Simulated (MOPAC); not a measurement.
## Geometry relaxation of C$_{2}$H$_{5}$NSi (part 1 of 4)

System: C$_{2}$H$_{5}$NSi.
Method: MNDO, closed shell (MOPAC 23.2.5).

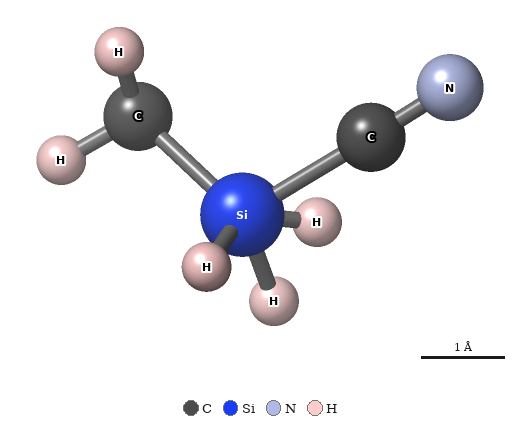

The structure as given in the input (ball-and-stick view, seen at a tilt). Bond lengths as drawn: C–H 1.09 Å, C–N 1.15 Å, C–Si 1.86 Å and H–Si 1.06 to 1.48 Å.

Key numbers:

| quantity | value |
| --- | --- |
| outcome | converged |
| heat of formation | 47.08 kcal/mol |
| basis functions | 21 |
| largest force | 0.003 eV/Å |
| HOMO | −8.49 eV |
| LUMO | 0.02 eV |
| dipole moment | 1.98 D |
| hardware | 1 thread of Arm Neoverse N1, 98 GiB of memory available, shared host |
| peak memory | 0.12 GiB |

Notes:

MOPAC's energies along a path are heats of formation.

The input (c2h5nsi.mop):
```
mndo cycles=200 gnorm=0.2 aux(precision=9) threads=1
C2H5NSi, MNDO

C     -0.672000 1     0.931100 1    -0.497500 1
Si    -0.146800 1    -0.554600 1     0.488300 1
C      1.638300 1    -0.910100 1     0.129800 1
N      2.747300 1    -1.112400 1    -0.107600 1
H      0.196746 1    -1.388977 1    -0.061311 1
H     -0.072800 1     1.803400 1    -0.229800 1
H     -1.721900 1     1.160400 1    -0.300900 1
H     -0.893300 1    -1.779400 1     0.117000 1
H     -0.236400 1    -0.330800 1     1.950300 1
```

Run as:
```bash
mopac c2h5nsi.mop
```

What the program printed:
```
MOPAC v23.2.5
MNDO CALCULATION RESULTS

 *  MNDO       - The MNDO Hamiltonian to be used
 *  THREADS=1  - MULTI-THREADING NOT USED
 *  CYCLES=    - DO A MAXIMUM OF 200 STEPS
 *  GNORM      - EXIT WHEN GRADIENT NORM DROPS BELOW 0.200
 *  AUX        - OUTPUT AUXILIARY INFORMATION
mndo cycles=200 gnorm=0.2 aux(precision=9) threads=1
 C2H5NSi, MNDO

   ATOM   CHEMICAL          X               Y               Z
  NUMBER   SYMBOL      (ANGSTROMS)     (ANGSTROMS)     (ANGSTROMS)

     1       C         -0.67200000  *   0.93110000  *  -0.49750000  *
     2      Si         -0.14680000  *  -0.55460000  *   0.48830000  *
     3       C          1.63830000  *  -0.91010000  *   0.12980000  *
     4       N          2.74730000  *  -1.11240000  *  -0.10760000  *
     5       H          0.19674600  *  -1.38897700  *  -0.06131100  *
     6       H         -0.07280000  *   1.80340000  *  -0.22980000  *
     7       H         -1.72190000  *   1.16040000  *  -0.30090000  *
     8       H         -0.89330000  *  -1.77940000  *   0.11700000  *
     9       H         -0.23640000  *  -0.33080000  *   1.95030000  *

          CARTESIAN COORDINATES

    NO.       ATOM           X           Y           Z

     1         C         -0.6720      0.9311     -0.4975
     2        Si         -0.1468     -0.5546      0.4883
     3         C          1.6383     -0.9101      0.1298
     4         N          2.7473     -1.1124     -0.1076
     5         H          0.1967     -1.3890     -0.0613
     6         H         -0.0728      1.8034     -0.2298
     7         H         -1.7219      1.1604     -0.3009
     8         H         -0.8933     -1.7794      0.1170
     9         H         -0.2364     -0.3308      1.9503

           Empirical Formula: C2 H5 N Si  =     9 atoms

      MOLECULAR POINT GROUP   :   C1

      RHF CALCULATION, NO. OF DOUBLY OCCUPIED LEVELS = 11

          Geometry optimization using EF

          DIAGONAL MATRIX USED AS START HESSIAN
```

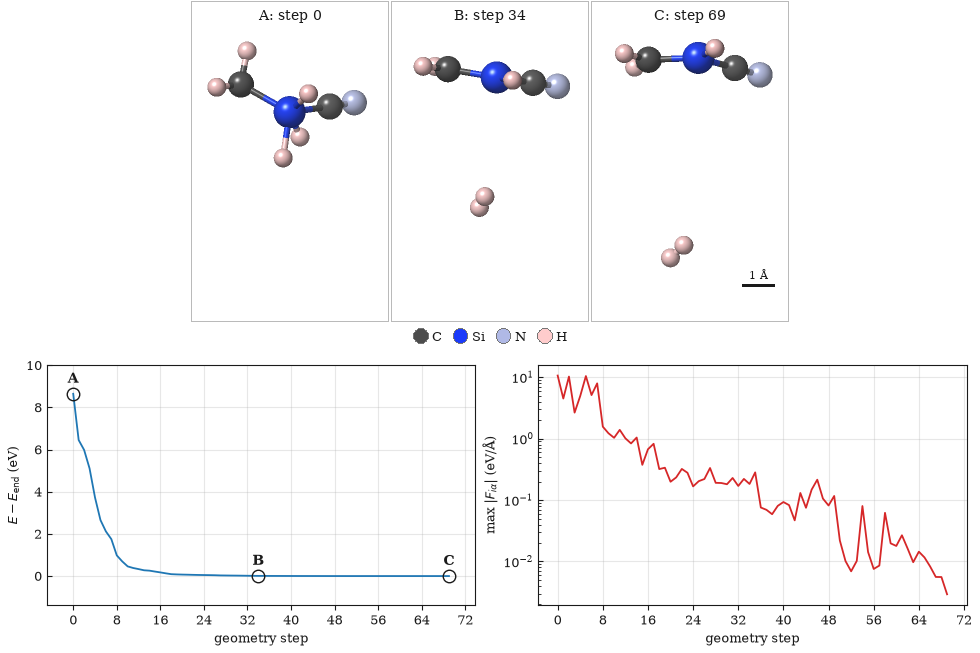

Frames of the relaxation (ball-and-stick view, seen at a tilt) above the curves, on which the letters mark them (steps are counted from 0).

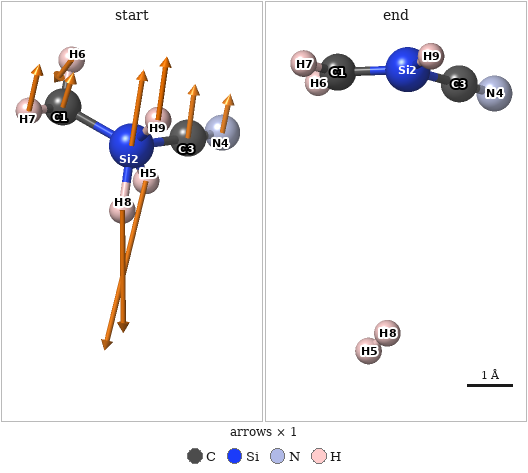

Before (left) and after (right) the relaxation, at one scale (ball-and-stick view, seen at a tilt). The orange arrows give the displacements, at true length. The energy falls by 8.648 eV in 69 geometry steps. The largest force component goes from 11 to 0.0029 eV/Å. The largest move after the best rigid fit is that of H5, 3.95 Å. Largest moves by element: H 3.95 Å, Si 1.75 Å, C 1.25 Å, N 0.92 Å. Among the contacts that change: Si2–H5 1.057 → 6.450 Å, Si2–H8 1.482 → 5.980 Å, H5–H8 1.172 → 0.663 Å, C1–Si2 1.859 → 1.609 Å. New bonds form: H5–H8 (1.17 → 0.66 Å). Bonds break: Si2–H5 (1.06 → 6.45 Å), Si2–H8 (1.48 → 5.98 Å). Among the angles that change: Si2–C1–H6 110.7° → 125.1°, Si2–C1–H7 110.1° → 124.3°, C1–Si2–C3 108.8° → 121.8°. (Atoms are counted from 1 in the order of the input.)

```
 CYCLE:     1 TIME:   0.008 TIME LEFT:  2.00D  GRAD.:   427.638 HEAT:  246.4976
 CYCLE:     2 TIME:   0.000 TIME LEFT:  2.00D  GRAD.:   204.079 HEAT:  195.8906
 CYCLE:     3 TIME:   0.008 TIME LEFT:  2.00D  GRAD.:   360.377 HEAT:  185.0448
 CYCLE:     4 TIME:   0.000 TIME LEFT:  2.00D  GRAD.:   127.184 HEAT:  164.8413
 CYCLE:     5 TIME:   0.000 TIME LEFT:  2.00D  GRAD.:   228.381 HEAT:  133.0436
 CYCLE:     6 TIME:   0.000 TIME LEFT:  2.00D  GRAD.:   358.651 HEAT:  108.3773
 CYCLE:     7 TIME:   0.008 TIME LEFT:  2.00D  GRAD.:   247.396 HEAT:  95.92672
 CYCLE:     8 TIME:   0.000 TIME LEFT:  2.00D  GRAD.:   304.907 HEAT:  87.46904
 CYCLE:     9 TIME:   0.000 TIME LEFT:  2.00D  GRAD.:    69.678 HEAT:  69.69450
 CYCLE:    10 TIME:   0.008 TIME LEFT:  2.00D  GRAD.:    63.766 HEAT:  63.10239
 CYCLE:    11 TIME:   0.000 TIME LEFT:  2.00D  GRAD.:    51.901 HEAT:  57.65554
 CYCLE:    12 TIME:   0.000 TIME LEFT:  2.00D  GRAD.:    66.002 HEAT:  55.91684
 CYCLE:    13 TIME:   0.000 TIME LEFT:  2.00D  GRAD.:    65.852 HEAT:  54.69767
 CYCLE:    14 TIME:   0.008 TIME LEFT:  2.00D  GRAD.:    43.029 HEAT:  53.39547
 CYCLE:    15 TIME:   0.000 TIME LEFT:  2.00D  GRAD.:    43.960 HEAT:  52.99359
 CYCLE:    16 TIME:   0.000 TIME LEFT:  2.00D  GRAD.:    20.489 HEAT:  52.00248
 CYCLE:    17 TIME:   0.000 TIME LEFT:  2.00D  GRAD.:    25.056 HEAT:  51.07253
 CYCLE:    18 TIME:   0.000 TIME LEFT:  2.00D  GRAD.:    31.026 HEAT:  50.06633
 CYCLE:    19 TIME:   0.008 TIME LEFT:  2.00D  GRAD.:    18.300 HEAT:  49.14129
 CYCLE:    20 TIME:   0.000 TIME LEFT:  2.00D  GRAD.:    12.880 HEAT:  48.88258
 CYCLE:    21 TIME:   0.000 TIME LEFT:  2.00D  GRAD.:    11.260 HEAT:  48.69884
 CYCLE:    22 TIME:   0.000 TIME LEFT:  2.00D  GRAD.:    11.487 HEAT:  48.56775
 CYCLE:    23 TIME:   0.000 TIME LEFT:  2.00D  GRAD.:    14.371 HEAT:  48.41156
 CYCLE:    24 TIME:   0.008 TIME LEFT:  2.00D  GRAD.:    11.588 HEAT:  48.27997
 CYCLE:    25 TIME:   0.000 TIME LEFT:  2.00D  GRAD.:     8.387 HEAT:  48.18965
 CYCLE:    26 TIME:   0.000 TIME LEFT:  2.00D  GRAD.:     8.135 HEAT:  48.09457
 CYCLE:    27 TIME:   0.000 TIME LEFT:  2.00D  GRAD.:     9.128 HEAT:  47.98675
 CYCLE:    28 TIME:   0.000 TIME LEFT:  2.00D  GRAD.:    11.804 HEAT:  47.77825
 CYCLE:    29 TIME:   0.008 TIME LEFT:  2.00D  GRAD.:     8.099 HEAT:  47.70582
 CYCLE:    30 TIME:   0.000 TIME LEFT:  2.00D  GRAD.:     7.252 HEAT:  47.63175
 CYCLE:    31 TIME:   0.000 TIME LEFT:  2.00D  GRAD.:     8.600 HEAT:  47.58002
 CYCLE:    32 TIME:   0.000 TIME LEFT:  2.00D  GRAD.:     9.086 HEAT:  47.49783
 CYCLE:    33 TIME:   0.000 TIME LEFT:  2.00D  GRAD.:     8.545 HEAT:  47.41652
 CYCLE:    34 TIME:   0.008 TIME LEFT:  2.00D  GRAD.:     8.406 HEAT:  47.33332
 CYCLE:    35 TIME:   0.000 TIME LEFT:  2.00D  GRAD.:     6.554 HEAT:  47.26636
 CYCLE:    36 TIME:   0.000 TIME LEFT:  2.00D  GRAD.:    10.719 HEAT:  47.26385
 CYCLE:    37 TIME:   0.000 TIME LEFT:  2.00D  GRAD.:     2.911 HEAT:  47.21456
 CYCLE:    38 TIME:   0.000 TIME LEFT:  2.00D  GRAD.:     2.756 HEAT:  47.20286
 CYCLE:    39 TIME:   0.008 TIME LEFT:  2.00D  GRAD.:     2.600 HEAT:  47.18876
 CYCLE:    40 TIME:   0.000 TIME LEFT:  2.00D  GRAD.:     4.789 HEAT:  47.17245
 CYCLE:    41 TIME:   0.000 TIME LEFT:  2.00D  GRAD.:     4.118 HEAT:  47.15915
 CYCLE:    42 TIME:   0.000 TIME LEFT:  2.00D  GRAD.:     4.324 HEAT:  47.14270
 CYCLE:    43 TIME:   0.000 TIME LEFT:  2.00D  GRAD.:     2.371 HEAT:  47.13273
 CYCLE:    44 TIME:   0.008 TIME LEFT:  2.00D  GRAD.:     5.212 HEAT:  47.12710
 CYCLE:    45 TIME:   0.000 TIME LEFT:  2.00D  GRAD.:     3.890 HEAT:  47.12083
 CYCLE:    46 TIME:   0.000 TIME LEFT:  2.00D  GRAD.:     6.001 HEAT:  47.11453
 CYCLE:    47 TIME:   0.000 TIME LEFT:  2.00D  GRAD.:     8.167 HEAT:  47.10493
 CYCLE:    48 TIME:   0.000 TIME LEFT:  2.00D  GRAD.:     4.062 HEAT:  47.09355
 CYCLE:    49 TIME:   0.008 TIME LEFT:  2.00D  GRAD.:     3.697 HEAT:  47.08764
 CYCLE:    50 TIME:   0.000 TIME LEFT:  2.00D  GRAD.:     4.639 HEAT:  47.09275
 CYCLE:    51 TIME:   0.000 TIME LEFT:  2.00D  GRAD.:     1.075 HEAT:  47.08471
 CYCLE:    52 TIME:   0.000 TIME LEFT:  2.00D  GRAD.:     0.493 HEAT:  47.08421
 CYCLE:    53 TIME:   0.000 TIME LEFT:  2.00D  GRAD.:     0.322 HEAT:  47.08415
 CYCLE:    54 TIME:   0.000 TIME LEFT:  2.00D  GRAD.:     0.399 HEAT:  47.08400
 CYCLE:    55 TIME:   0.008 TIME LEFT:  2.00D  GRAD.:     3.601 HEAT:  47.08722
 CYCLE:    56 TIME:   0.000 TIME LEFT:  2.00D  GRAD.:     0.716 HEAT:  47.08374
 CYCLE:    57 TIME:   0.000 TIME LEFT:  2.00D  GRAD.:     0.338 HEAT:  47.08359
 CYCLE:    58 TIME:   0.000 TIME LEFT:  2.00D  GRAD.:     0.392 HEAT:  47.08344
 CYCLE:    59 TIME:   0.008 TIME LEFT:  2.00D  GRAD.:     3.076 HEAT:  47.08660
 CYCLE:    60 TIME:   0.000 TIME LEFT:  2.00D  GRAD.:     0.903 HEAT:  47.08293
 CYCLE:    61 TIME:   0.008 TIME LEFT:  2.00D  GRAD.:     0.912 HEAT:  47.08259
 CYCLE:    62 TIME:   0.000 TIME LEFT:  2.00D  GRAD.:     1.478 HEAT:  47.08243
 CYCLE:    63 TIME:   0.000 TIME LEFT:  2.00D  GRAD.:     0.784 HEAT:  47.08161
 CYCLE:    64 TIME:   0.000 TIME LEFT:  2.00D  GRAD.:     0.508 HEAT:  47.08117
 CYCLE:    65 TIME:   0.000 TIME LEFT:  2.00D  GRAD.:     0.818 HEAT:  47.08089
 CYCLE:    66 TIME:   0.008 TIME LEFT:  2.00D  GRAD.:     0.598 HEAT:  47.08048
 CYCLE:    67 TIME:   0.000 TIME LEFT:  2.00D  GRAD.:     0.336 HEAT:  47.07994
 CYCLE:    68 TIME:   0.000 TIME LEFT:  2.00D  GRAD.:     0.324 HEAT:  47.07981
 CYCLE:    69 TIME:   0.000 TIME LEFT:  2.00D  GRAD.:     0.293 HEAT:  47.07980
 CYCLE:    70 TIME:   0.000 TIME LEFT:  2.00D  GRAD.:     0.133 HEAT:  47.07978

     GRADIENT =  0.13294 IS LESS THAN CUTOFF =  0.20000

 -------------------------------------------------------------------------------
 mndo cycles=200 gnorm=0.2 aux(precision=9) threads=1
 C2H5NSi, MNDO

     GEOMETRY OPTIMISED USING EIGENVECTOR FOLLOWING (EF).
     SCF FIELD WAS ACHIEVED

                              MNDO CALCULATION

          FINAL HEAT OF FORMATION =         47.07978 KCAL/MOL =     196.98180 KJ/MOL

          COSMO AREA              =        141.02 SQUARE ANGSTROMS
          COSMO VOLUME            =        113.37 CUBIC ANGSTROMS

          GRADIENT NORM           =          0.13294          =       0.04431 PER ATOM
          IONIZATION POTENTIAL    =          8.487223 EV
          HOMO LUMO ENERGIES (EV) =         -8.487  0.016
          NO. OF FILLED LEVELS    =         11
          MOLECULAR WEIGHT        =         71.1537         POINT GROUP:  C1

          MOLECULAR DIMENSIONS (Angstroms)

            Atom       Atom       Distance
            H     9    H     5     7.06467
            H     7    N     4     5.00030
            H     6    H     8     3.30708

          SCF CALCULATIONS        =         78

          WALL-CLOCK TIME         =      0.133 SECONDS
          COMPUTATION TIME        =      0.137 SECONDS

   ATOM   CHEMICAL          X               Y               Z
  NUMBER   SYMBOL      (ANGSTROMS)     (ANGSTROMS)     (ANGSTROMS)

     1       C         -0.62439085  *   1.01014484  *  -0.16778275  *
     2      Si          0.32887960  *   0.24139914  *   0.87539692  *
     3       C          1.78196826  *  -0.52327627  *   0.37662374  *
     4       N          2.76929091  *  -1.04535358  *   0.04334149  *
     5       H         -2.15090823  *  -4.72820109  *  -2.40374105  *
     6       H         -0.43527930  *   1.10623719  *  -1.23416877  *
     7       H         -1.55314423  *   1.50720184  *   0.10209639  *
     8       H         -1.89891305  *  -4.62150010  *  -1.79949393  *
     9       H          0.05730596  *   0.14083737  *   2.21424867  *

                             CARTESIAN COORDINATES

   1    C       -0.624390854     1.010144838    -0.167782754
   2   Si        0.328879598     0.241399145     0.875396921
   3    C        1.781968257    -0.523276271     0.376623739
   4    N        2.769290906    -1.045353580     0.043341487
   5    H       -2.150908232    -4.728201087    -2.403741052
   6    H       -0.435279303     1.106237194    -1.234168772
   7    H       -1.553144229     1.507201844     0.102096388
   8    H       -1.898913049    -4.621500099    -1.799493932
   9    H        0.057305957     0.140837373     2.214248669

           Empirical Formula: C2 H5 N Si  =     9 atoms

      MOLECULAR POINT GROUP   :   C1

                  EIGENVALUES
 -38.04869 -30.18653 -21.36862 -15.78600 -15.64627 -14.16005 -13.72389 -13.67834
 -13.15254 -12.56590  -8.48722   0.01560   1.32528   1.77085   2.13154   2.35493
   3.70554   4.74399   4.91568   6.21210   6.95610

              NET ATOMIC CHARGES AND DIPOLE CONTRIBUTIONS

  ATOM NO.   TYPE          CHARGE      No. of ELECS.   s-Pop       p-Pop
    1          C          -0.596392        4.5964     1.28156     3.31483
    2         Si           1.182147        2.8179     0.94511     1.87274
    3          C          -0.367103        4.3671     1.37027     2.99683
    4          N          -0.061509        5.0615     1.81883     3.24267
    5          H           0.001693        0.9983     0.99831
    6          H           0.040606        0.9594     0.95939
    7          H           0.039397        0.9606     0.96060
    8          H          -0.001693        1.0017     1.00169
    9          H          -0.237147        1.2371     1.23715
 DIPOLE           X         Y         Z       TOTAL
 POINT-CHG.    -0.750     0.048     2.026     2.161
 HYBRID        -0.340     0.282    -0.410     0.602
 SUM           -1.090     0.330     1.616     1.977

          ATOMIC ORBITAL ELECTRON POPULATIONS

     Atom    s        px        py        pz
    1  C   1.28156   1.08383   1.20731   1.02370
    2 Si   0.94511   0.58194   0.68763   0.60317
    3  C   1.37027   1.03799   0.98719   0.97165
    4  N   1.81883   1.13325   1.06256   1.04686
    5  H   0.99831
    6  H   0.95939
    7  H   0.96060
    8  H   1.00169
    9  H   1.23715

 *                    *
 * JOB ENDED NORMALLY *
 *                    *

 TOTAL JOB TIME:             0.13 SECONDS

 == MOPAC DONE ==
```

Trajectory as extended XYZ (Å, eV, eV/Å), 70 frames, from step=0 to step=69:
```
9
Properties=species:S:1:pos:R:3:forces:R:3 step=0 energy=10.68915
C    -0.6720    0.9311   -0.4975    0.2610  -1.8157   4.2716
Si   -0.1468   -0.5546    0.4883   -1.8047  10.6178   5.4219
C     1.6383   -0.9101    0.1298   -1.1711   2.2549   1.1884
N     2.7473   -1.1124   -0.1076    2.0222  -0.5132  -0.4290
H     0.1967   -1.3890   -0.0613    2.3561 -10.2978  -6.6568
H    -0.0728    1.8034   -0.2298    0.1707   0.1308  -1.2009
H    -1.7219    1.1604   -0.3009   -0.1290   0.0439  -1.2387
H    -0.8933   -1.7794    0.1170   -1.6562   0.0420   0.2284
H    -0.2364   -0.3308    1.9503   -0.0490  -0.4628  -1.5849
9
Properties=species:S:1:pos:R:3:forces:R:3 step=1 energy=8.49462
C    -0.6676    0.8862   -0.4596    0.0028  -0.0755   3.6338
Si   -0.1659   -0.4878    0.5026    1.0383   3.6879   1.3482
C     1.6321   -0.9025    0.1316    2.5174   0.8568   0.1661
N     2.7750   -1.1259   -0.1122   -2.9024   0.5356   0.6602
H     0.2212   -1.5147   -0.1653   -0.2700  -4.4872  -2.7733
H    -0.0730    1.7979   -0.2441   -0.1353  -0.5104  -1.2679
H    -1.7236    1.1510   -0.3275    0.0981  -0.1381  -1.1824
H    -0.9058   -1.7892    0.0985   -0.2327   0.5228   0.2011
H    -0.2427   -0.3535    1.9184   -0.1164  -0.3919  -0.7858
9
Properties=species:S:1:pos:R:3:forces:R:3 step=2 energy=8.02430
C    -0.6710    0.8673   -0.4094   -0.2212   0.4615   2.4127
Si   -0.1542   -0.4568    0.4917    2.3142   1.6165   0.8712
C     1.6696   -0.9014    0.1232  -10.2241   3.1680   2.6639
N     2.7308   -1.1247   -0.0966    9.2380  -1.8980  -1.8339
H     0.2159   -1.5912   -0.2163   -1.5001  -2.8281  -1.4641
H    -0.0769    1.7819   -0.2826    0.0390  -0.2435  -1.0370
H    -1.7233    1.1413   -0.3639   -0.0847  -0.1629  -0.9638
H    -0.9077   -1.7841    0.0999    0.5203   0.3459  -0.0731
H    -0.2470   -0.3634    1.8982   -0.0814  -0.4595  -0.5759
9
Properties=species:S:1:pos:R:3:forces:R:3 step=3 energy=7.14820
C    -0.6801    0.8592   -0.3567   -0.3874   0.6952   1.1443
Si   -0.1276   -0.4385    0.4718    2.4246   1.3480   1.5013
C     1.6304   -0.8731    0.1510    0.6524   0.6894   0.1880
N     2.7461   -1.1424   -0.1038   -1.0583   0.3521   0.3890
H     0.1936   -1.6614   -0.2538   -2.6479  -2.2186  -0.7036
H    -0.0819    1.7641   -0.3292    0.2348   0.1184  -0.8364
H    -1.7243    1.1305   -0.4068   -0.2930  -0.1492  -0.6366
H    -0.9034   -1.7756    0.1006    1.2173  -0.2138  -0.5521
H    -0.2531   -0.3738    1.8783   -0.1426  -0.6215  -0.4940
9
Properties=species:S:1:pos:R:3:forces:R:3 step=4 energy=5.76932
C    -0.7093    0.8704   -0.3051    0.7500  -0.2344   1.0073
Si   -0.0561   -0.4126    0.4984    0.9378   4.0437   0.0236
C     1.6034   -0.8355    0.1690    3.9983  -0.5858  -0.7350
N     2.7206   -1.1595   -0.1020   -3.3244   1.1161   0.9444
H     0.0997   -1.8111   -0.3177   -4.9415  -1.9120   0.5100
H    -0.0839    1.7510   -0.4235    0.1412  -0.0689  -0.9174
H    -1.7357    1.1092   -0.4931   -0.5095  -0.0682   0.0384
H    -0.8691   -1.7859    0.0201    3.4961  -1.3495  -1.8643
H    -0.2685   -0.4208    1.8161   -0.5480  -0.9409   0.9931
9
Properties=species:S:1:pos:R:3:forces:R:3 step=5 energy=4.69969
C    -0.7544    0.8816   -0.2437    2.1756   0.2444  -0.2833
Si    0.0540   -0.3669    0.5293   -3.7681   4.5769  -1.0533
C     1.5611   -0.7882    0.1846   10.4175  -2.7082  -2.1620
N     2.6840   -1.1814   -0.0890   -5.8440   2.1839   1.4687
H    -0.0600   -2.0314   -0.4133   -3.7785  -0.0646   0.9484
H    -0.0839    1.7373   -0.5312   -0.7307  -0.9539  -0.2846
H    -1.7560    1.0794   -0.5936   -0.1562  -0.1819   0.6913
H    -0.8058   -1.8099   -0.0819    2.5738  -1.9493  -1.8004
H    -0.2947   -0.4942    1.7440   -0.8893  -1.1473   2.4753
9
Properties=species:S:1:pos:R:3:forces:R:3 step=6 energy=4.15978
C    -0.7722    0.9226   -0.2973    3.2420  -2.7799   2.1862
Si    0.0733   -0.3574    0.5459   -4.1427   4.8503  -1.2657
C     1.5820   -0.8139    0.1535    5.1079  -0.7937  -0.5775
N     2.6870   -1.1645   -0.0663   -1.4972   0.4770   0.1666
H    -0.1846   -2.0807   -0.4835   -2.3461   0.0096   1.1555
H    -0.0854    1.7273   -0.4741    0.0929   0.6067  -1.0328
H    -1.7724    1.0635   -0.5705   -1.2327   0.1865   0.0654
H    -0.7627   -1.8483   -0.0171    1.2606  -1.7212  -1.8760
H    -0.3195   -0.5467    1.7893   -0.4848  -0.8352   1.1783
9
Properties=species:S:1:pos:R:3:forces:R:3 step=7 energy=3.79302
C    -0.7400    0.9322   -0.2025   -1.4491  -0.4840  -2.3003
Si    0.0143   -0.3166    0.5544    1.3256   2.1902  -1.0997
C     1.6829   -0.8092    0.1851   -7.9238   3.1975   2.1749
N     2.6997   -1.1712   -0.0996    7.0868  -2.4355  -1.8585
H    -0.2889   -2.1493   -0.5079   -1.3127   0.0372   0.7432
H    -0.0992    1.7105   -0.6226   -0.2118  -0.0360  -0.1892
H    -1.8038    1.0297   -0.7064    2.5978  -0.1264   2.2275
H    -0.7790   -1.8924   -0.0316    0.5845  -1.3204  -1.3215
H    -0.3489   -0.6233    1.7561   -0.6973  -1.0227   1.6236
```
